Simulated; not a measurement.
System: MnAl₃, space group Fm-3m (No. 225) (cell built by us, not taken from a database).

Structure:
```xyz
4
Lattice="0.0000 3.0394 3.0394 3.0394 0.0000 3.0394 3.0394 3.0394 0.0000" Properties=species:S:1:pos:R:3 pbc="T T T"
Al    1.5197    1.5197    1.5197
Al    4.5590    4.5590    4.5590
Al    3.0394    3.0394    3.0394
Mn    0.0000    0.0000    0.0000
```

Calculation: several magnetic starts of one crystal ranked with cell and atoms relaxed in each order, signs over the magnetic atoms (u up, d down), a propagation vector with a half doubling the cell with reversed moments; plane-wave DFT of a periodic cell. Level: PBE.

- cell charge: 0 e
- exact exchange fraction: 0
- dispersion correction: none
- potentials: PAW default
- wave cutoff: 420 eV
- k mesh: 12x12x12
- k shift: none
- occupation rule: Gaussian
- occupation width: 0.1 eV

The k mesh is that of the cell as given; doubled cells use half as many points along the doubled vectors; key: 1 = non-magnetic; 2 = ferromagnetic; 3 = antiferromagnetic doubled q=(0 0 1/2).

Predict the energy above the lowest of each magnetic start.

Among these starts the lowest is no. 3; the next, no. 2, is 21.4 meV/atom higher.

```tsv
magnetic start	energy above the lowest (meV/atom)	largest site moment (μB)	final order
no. 1	41.0	0.000	non-magnetic
no. 2	21.4	1.522	ferromagnetic
no. 3	0.0	2.340	antiferromagnetic
```

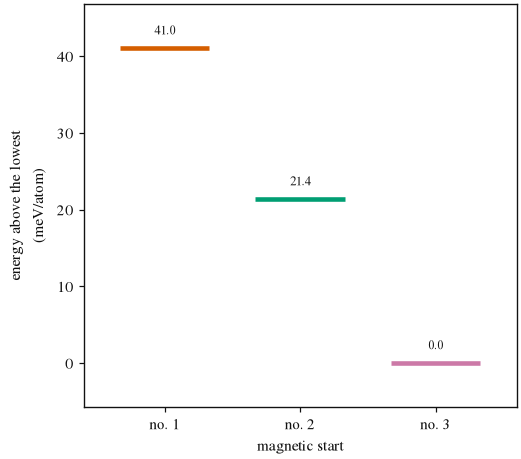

Cost: 3 timed runs behind this (PBE cell relaxation; inputs of 4 to 8 atoms) took 13 s to 3 min of wall time each, on one thread of Intel Xeon at 2.7 GHz. Launch command: `dft run input.yaml --threads 1 --pin off --max-ram 2560MiB --backend cpu --events-out ev --progress --plain --runs-dir out`. The hosts were shared, so the times are rough. The program was a development build.
